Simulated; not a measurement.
# A free-standing Ni layer: spin-wave dispersion

A single flat layer of Ni atoms on a triangular lattice, 2.63 Å apart. Magnons computed with LDA in FLEUR, from exchange couplings between the atomic moments.

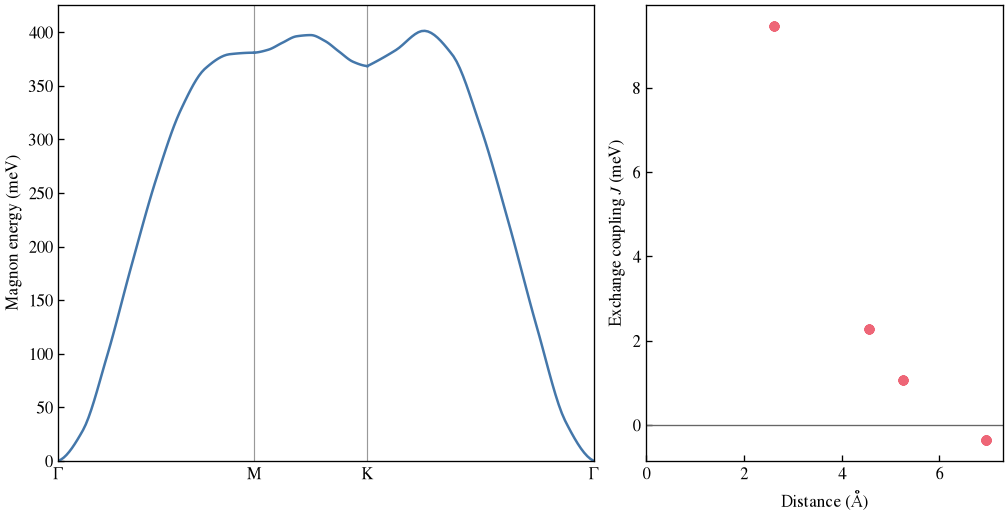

The order computed is ferromagnetic, with moments of 0.96 μB on Ni. The one branch reaches up to 401.3 meV, between K and Γ, about 25 % of the way from K. The right-hand panel shows the strongest couplings. The largest, 9.5 meV between Ni atoms 2.63 Å apart, favours parallel moments. Energies are minus the sum of J e·e′ over all pairs, each counted twice, with unit vectors e. The calculation is adiabatic: no gap from magnetic anisotropy, and no damping, which in a metal can wash out the upper branches.

This is a model lattice, made to study magnetism, not a known crystal.

Wall times in the study that this comes from, which may hold more runs than are used here (FLEUR, Ni, 1 atom), all on 4 MPI ranks of AMD EPYC 7R13 (Zen 3), shared host:

| run | level | k-mesh | q-mesh | wall time |
| --- | --- | --- | --- | --- |
| SCF | LDA, LAPW, spin-polarised | 14×14×1 | – | 44 s |
| force theorem on a stored density | LDA, LAPW, spin-orbit | 28×28×1 | – | 18 s |
| force theorem on a stored density | LDA, LAPW | 24×24×1 | 6×6×1 | 52 s |
| force theorem on a stored density | LDA, LAPW | 20×20×1 | – | 53 s |
| SCF | LDA, LAPW, spin-orbit | 28×28×1 | – | 40 s |

Each time is that of one step. Some steps read the files of earlier runs, which need not all be listed here.
